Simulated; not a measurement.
**A failed many-body run on TeWS (2H monolayer (Janus))**

What is wrong with this input for TeWS (2H monolayer (Janus))?

Calculated with an electronic-structure code; G0W0 on PBEsol, plane waves, PAW; PAW set soft_1.

### 1. Starting point

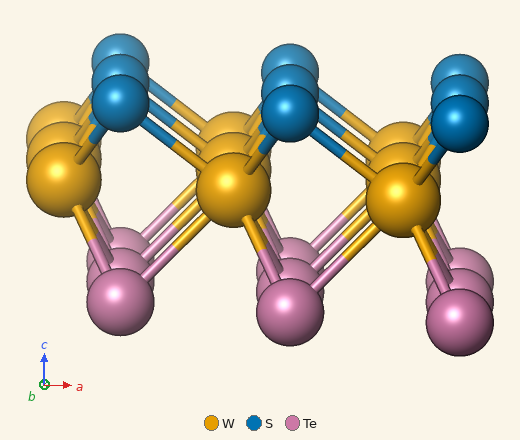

Start, viewed nearly edge on; tungsten orange, sulfur blue, tellurium pink. 3×3×1 cells are drawn.

The cell holds 3 atoms: 1 W, 1 S and 1 Te. Cell: a = 3.317 Å, b = 3.317 Å, c = 30.000 Å, α = 90.0°, β = 90.0°, γ = 120.0°. Vacuum lies along c.

The structure was relaxed with PBEsol. The runs that relaxed it are not among those shown. Spin-orbit coupling is left out unless a step names it. The Coulomb interaction is cut off across the vacuum.

### 2. First try

input.yaml

```yaml
crystal:
  lattice:
    - [3.3167093228, 0.0, 0.0]
    - [-1.6583546614, 2.8723545305, 0.0]
    - [0.0, 0.0, 30.0]
  atoms:
    - { symbol: W, position: [0.3333333333, 0.6666666667, 0.5071411286] }
    - { symbol: S, position: [0.6666666667, 0.3333333333, 0.5563709437] }
    - { symbol: Te, position: [0.6666666667, 0.3333333333, 0.4436290563] }
  periodic: [true, true, false]
kpoints:
  mp_grid: { grid: [6, 6, 1] }
hamiltonian:
  xc: pbesol
  pseudopotentials: { kind: paw, paw: { folder: soft_1 }, xc_functional: pbe }
scf:
  occupations: { method: fixed }
  max_iter: 5
gw:
  n_empty_bands: 301
  ecut_chi: 60
  qp_bands: [v2, c2]
  qp_kpoints: band_edges
  screening: { model: contour_deformation }
```

The run is started by

```sh
$ dft run input.yaml --threads 4 --pin off --max-ram 17510MiB --backend cpu --events-out ev --progress --plain --runs-dir out
```

Numbers of over 12 decimals in the logs are rounded to 6 here.

Output:

```text
Engine: dft, aarch64-unknown-linux-gnu
Pseudopotentials: kind: paw
Pseudopotential: W, paw, valence charge 14, recommended cutoff 420 eV (normal), soft_1/W.paw
Pseudopotential: S, paw, valence charge 6, recommended cutoff 420 eV (normal), soft_1/S.paw
Pseudopotential: Te, paw, valence charge 16, recommended cutoff 420 eV (normal), soft_1/Te.paw
Functional definition: PBEsol
  exchange = pbesol_x
  correlation = pbesol_c
Crystal: 3 atoms, lattice volume = 285.803 Å³
Basis set: ecut = 420 eV, 5657 PW (Γ)
Bands: 22, of which v1, the nominal top of the filled ones, is band 18 counted from 1 (17 counted from 0)
Symmetry: 6 space group operations
Space group: P3m1 (ITA 156), of the structure as read, at distance tolerance 6.6e-5 Å
k-points: 7 of 36 (time reversal used)
Non-local potential: W, projectors of the file, l = 0: 3, l = 1: 2, l = 2: 2, l = 3: 1
Non-local potential: S, projectors of the file, l = 0: 2, l = 1: 2, l = 2: 1
Non-local potential: Te, projectors of the file, l = 0: 2, l = 1: 2, l = 2: 2, l = 3: 1
PAW form: soft (Blöchl's): semilocal exchange-correlation on the pseudo side does not see the compensation charge
PAW frozen core: W, regenerated for the run's functional, and the local potential with it (the file was generated under x = pbe(κ = 0.804, μ = 0.219515), c = pbe(β = 0.066725))
PAW frozen core: S, regenerated for the run's functional, and the local potential with it (the file was generated under x = pbe(κ = 0.804, μ = 0.219515), c = pbe(β = 0.066725))
PAW frozen core: Te, regenerated for the run's functional, and the local potential with it (the file was generated under x = pbe(κ = 0.804, μ = 0.219515), c = pbe(β = 0.066725))
PAW one-centre angular grid: W, 590 points (default); XC on 64 Gauss nodes
PAW one-centre angular grid: S, 110 points (default); XC on 64 Gauss nodes
PAW one-centre angular grid: Te, 590 points (default); XC on 64 Gauss nodes
Initial density: superposition of atomic densities (neutral atoms: chi_scale 0, normalization atom)
Initial wavefunctions: pseudopotential atomic-orbital guess
Functional: x = pbesol(κ = 0.804, μ = 0.123457), c = pbesol(β = 0.046)
SCF iter   1: F=—  HF=-18045.848784 eV  |F-HF|=—  |Δ(HF+E_count)|=         —  Δρ=1.70e-2  dr2=3.58e0  ethr=3.10e-3  ⟨swp⟩=7.3  Hψ=932  notcnv=0  defer=13
preconditioner: auto → Resta (q_TF=auto, 1.932 Å⁻¹)  ε∞=2.3  [insulator: Δε(μ)=1.354 eV  Ē_g=8.219 eV  n_scr=18 (ndim 8)  ℏωp=9.3 eV  f_vac=0.748  ε∞_Penn≈2.3  vacuum switching on, ρ_ref=4.9e-3 e/Å³]
SCF iter   2: F=—  HF=-18046.028285 eV  |F-HF|=—  |Δ(HF+E_count)|=   1.80e-1  Δρ=1.60e-2  dr2=8.49e0  ethr=3.10e-3  ⟨swp⟩=7.0  Hψ=532  notcnv=0  defer=11  recentre
SCF iter   3: F=—  HF=-18045.452505 eV  |F-HF|=—  |Δ(HF+E_count)|=   5.76e-1  Δρ=1.03e-2  dr2=9.94e-1  ethr=3.10e-3  ⟨swp⟩=18.4  Hψ=2292  notcnv=0
SCF iter   4: F=—  HF=-18045.304626 eV  |F-HF|=—  |Δ(HF+E_count)|=   1.48e-1  Δρ=2.71e-3  dr2=1.75e-2  ethr=2.76e-3  ⟨swp⟩=14.3  Hψ=1608  notcnv=0
SCF iter   5: F=—  HF=-18045.303492 eV  |F-HF|=—  |Δ(HF+E_count)|=   1.13e-3  Δρ=1.05e-3  dr2=7.22e-3  ethr=4.85e-5  ⟨swp⟩=8.9  Hψ=1234  notcnv=0
Error: did not converge after 5 iterations: dr2 = 7.22e-3 (threshold 1.00e-7), under the density mixer `msr1`, which `scf.mixing.algorithm: auto` chose by the deck's other keys (type `scf.mixing.algorithm: msr1` to keep it); at k-index 6, counted from 0 in this SCF's own list of k-points, the highest band that the last eigensolve's fill by count filled, -5.400429 eV, and the lowest that it left empty, -3.712375 eV, l [...]
```

It took 1.8 s on 4 threads of Arm Neoverse V2, shared host; peak memory 0.43 GiB.

Reading the cycles: dr2 is the Hartree energy of the density residual (eV), the measure of convergence; HF is the Harris–Foulkes estimate of the energy, which meets the free energy F at convergence.

**Diagnosis.**

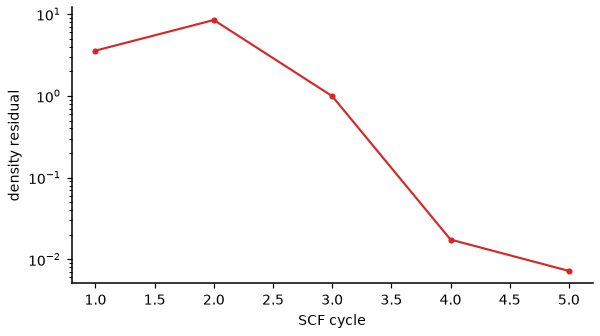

Residual by cycle in this run.

The run stopped without converging, so none of its numbers is a property of the system.

After 5 cycles the residual stands at 0.0072. The cap of 5 cycles in the input ended the loop.

The program's message: “Error: did not converge after 5 iterations: dr2 = 7.22e-3 (threshold 1.00e-7), under the density mixer `msr1`, which `scf.mixing.algorithm: auto` chose by the deck's other keys (type `scf.mixing.algor …”

The fault: too few SCF iterations. The ground state must converge before anything is built on it.

### 3. A better input

G0W0 replaces the xc potential by the self-energy, built once from these orbitals. Only a window of levels is corrected, while the sums run over the empty bands that the input names. This step takes PAW set soft_1 files.

Changes to input.yaml since step 2:

```diff
@@ -17,6 +17,5 @@
   occupations: { method: fixed }
-  max_iter: 5
 gw:
-  n_empty_bands: 301
-  ecut_chi: 60
+  n_empty_bands: 257
+  ecut_chi: 54.0
   qp_bands: [v2, c2]
```

Output:

```text
[...]
Crystal: 3 atoms, lattice volume = 285.803 Å³
Basis set: ecut = 420 eV, 5657 PW (Γ)
Bands: 22, of which v1, the nominal top of the filled ones, is band 18 counted from 1 (17 counted from 0)
[... 1 set-up line as in the run before ...]
[...]
k-points: 7 of 36 (time reversal used)
[...]
SCF iter   1: F=—  HF=-18045.848784 eV  |F-HF|=—  |Δ(HF+E_count)|=         —  Δρ=1.70e-2  dr2=3.58e0  ethr=3.10e-3  ⟨swp⟩=7.3  Hψ=932  notcnv=0  defer=13
[...]
SCF iter  11: F=-18045.302888 eV  HF=-18045.302888 eV  |F-HF|=2.52e-8  |Δ(HF+E_count)|=   1.03e-8  Δρ=1.21e-6  dr2=2.73e-8  ethr=2.78e-10  ⟨swp⟩=2.7  Hψ=319  notcnv=0
SCF 1 converged in 11 iterations: F = -18045.302888 eV  dr2 = 2.73e-8
[...]
NSCF: frozen V_eff on 7 k-points
G₀W₀ screening: q 1/7
[... further progress lines ...]
SCF converged after 11 iterations
Free energy (F): -18045.302888 eV
[...]
0    17     -5.9748   -19.7649     1.1454   -18.7653  0.7286    -5.8296    -5.8291  root
     0    18     -5.0860   -17.6605     0.9439   -16.7118  0.7280    -5.0909    -5.0909  root
     0    19     -2.2810   -13.7313    -3.7368   -18.2395  0.7205    -1.4858    -1.5095  root
     0    20     -2.2810   -13.7313    -3.7368   -18.2395  0.7205    -1.4858    -1.5095  root
     1    17     -6.2382   -19.3603     1.2749   -18.1933  0.7259    -6.1307    -6.1304  root
     1    18     -5.3630   -18.3306     1.2011   -17.1480  0.7242    -5.3445    -5.3445  root
     1    19     -2.9864   -12.5077    -3.4131   -16.6222  0.7403    -2.2665    -2.2850  root
     1    20     -2.3420   -13.2235    -3.8786   -17.8573  0.7284    -1.5648    -1.5869  root
[...]
6    17     -7.2903   -18.8660     2.4027   -16.3259  0.7110    -7.4276    -7.4277  root
     6    18     -5.3802   -17.8173     0.5667   -17.3424  0.7312    -5.2886    -5.2883  root
     6    19     -3.6986   -15.2264    -3.4983   -19.5152  0.7261    -2.8877    -2.9081  root
     6    20     -2.6184   -13.0126    -3.7301   -17.4595  0.7310    -1.8811    -1.9015  root
[key lines of the parts left out:]
Fermi energy:    -5.085993 eV
```

It took 70 s on 4 threads; peak memory 2.1 GiB.

This step gave:

| Property | Result |
| --- | --- |
| bands summed | 275 |
| plane waves in the screening matrix | 209 |
| q-points in the mesh | 36 |
| G0W0 gap on the mesh | 2.069 eV |
| k of the valence top | 0, 0, 0 |
| k of the conduction bottom | 0.1667, 0.1667, 0 |
| starting gap on the mesh | 1.368 eV |
| Z at the valence top | 0.7280 |
| Z at the conduction bottom | 0.7404 |
| least direct G0W0 gap on the computed points | 2.380 eV |

The gap on the mesh goes from 1.37 eV to 2.07 eV, a correction of +0.70 eV. Between the two edge states, bare exchange in place of the xc potential would open the gap by 4.87 eV, and correlation takes back 4.16 eV.

### 4. Summary of results

| Quantity | Value |
| --- | --- |
| first try | not converged after 1.8 s |
| better run | G0W0 gap on the mesh 2.07 eV (6×6×1 mesh, 257 empty bands, screening to 54 eV, PAW set soft_1 files) |

In words: The second run differs in: empty bands, screening cutoff (eV) and iteration cap. Bands and cutoff are finite, so the gap is not at the basis limit. The miss can reach some tenths of an eV and take either sign; the mesh is an error of its own. The mesh in the plane is coarse for a sheet; gap and any exciton binding can still move on denser ones. The many-body steps are scalar-relativistic: spin-orbit coupling is not in them.

[Paths, hosts, dates, memory and timing lines, banners, echoed tables and standing remarks are left out of the program output.]

[Logs are printed without paths, hosts, clocks, repeated set-up lines and the standing remarks that a program may print on its own settings, such as how far it seeks lower states.]

[Runs of the session that timed out or met a known fault of the program may be left out.]

[Cells called generated may have been cut or substituted from an entry of the Crystallography Open Database or the Materials Project.]

[Hosts, paths, dates, database ids (printed as entryN), source tags and the programs' standing remarks are cut or masked in the printed files.]
